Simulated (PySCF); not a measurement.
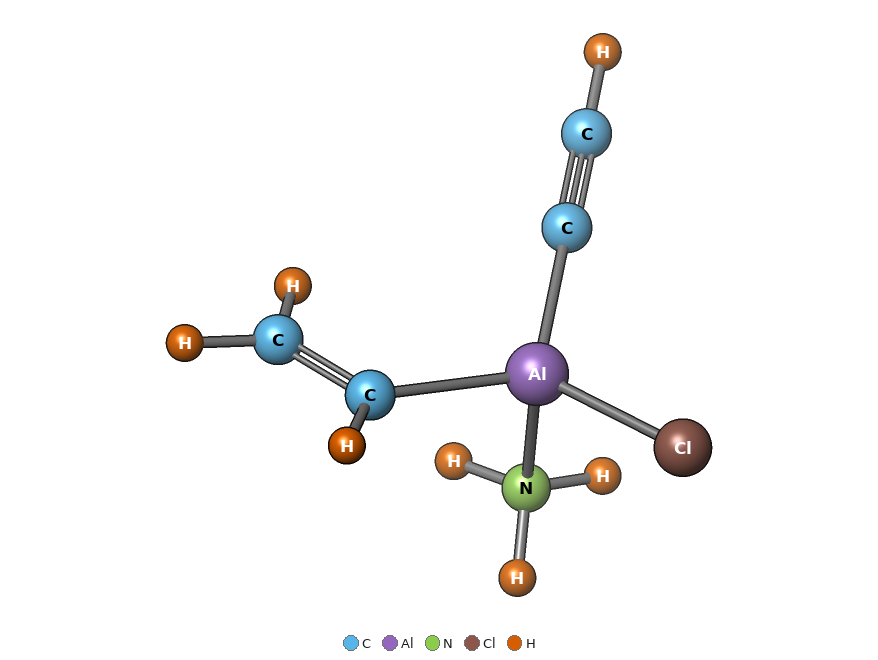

The geometry was computed by an optimisation with GFN2-xTB. No frequency run is at hand to confirm it as a minimum. Properties computed with CAM-B3LYP/def2-SVPD, gas phase (PySCF 2.14.0). Excitations: vertical, linear response.

> Give the brightest of the 8 lowest singlets at this level.

6.98 eV.

> Estimate the LUMO energy (Kohn–Sham orbital).

0.21 eV.

> Give the dipole moment at this level.

5.00 D.

> What is the HOMO energy (Kohn–Sham orbital)?

−8.94 eV.

The geometry is semi-empirical. Around Al such bond lengths and angles can be off by a tenth of an ångström or more and by several degrees, and values that hang on the shape move with them.

Run time: the TDDFT CAM-B3LYP/def2-SVPD run behind this (14 atoms in its input) took 76 s of wall time on one thread of Arm Neoverse N1, with a peak memory of 0.94 GiB. The host was shared, so the time is rough.
